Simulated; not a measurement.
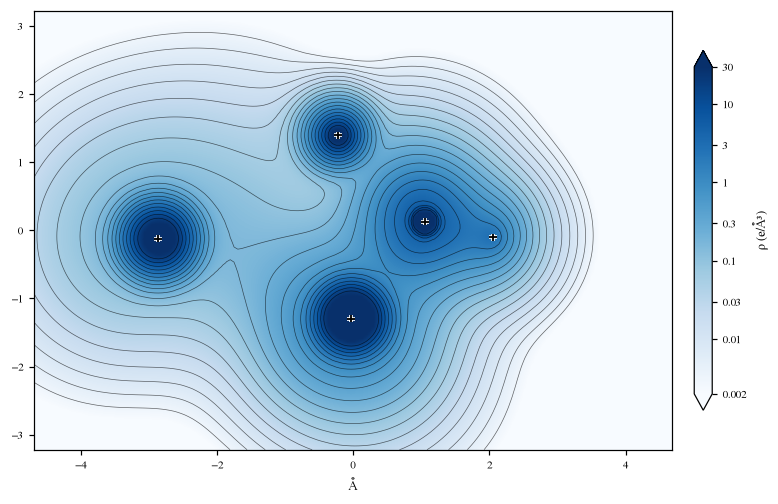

The total electron density on a plane through atoms (crosses mark nuclei in the plane).

Level of theory: isolated molecule in a Gaussian basis; Kohn-Sham density functional theory, functional PBE0.

Candidates:
A. GeHLiMgN (doublet)
B. CH₆Al₂O
C. C₂H₅F₂Si (charge +1)

**Which candidate gave the map?**

Candidate A: GeHLiMgN on the molecular plane, which holds Ge, Li, Mg, N and H. Ge–N (1.79 Å): the density is about 1 e/Å³ at the midpoint. Li–N (1.80 Å): ρ is about 0.59 e/Å³ halfway.

Run times: 3 timed runs behind this (inputs of 5 to 10 atoms) needed 7.2 to 15 s of wall time each, on 1 to 2 threads of Arm Neoverse V1 or Arm Neoverse V2. The hosts were shared with other jobs. The program was a development build.
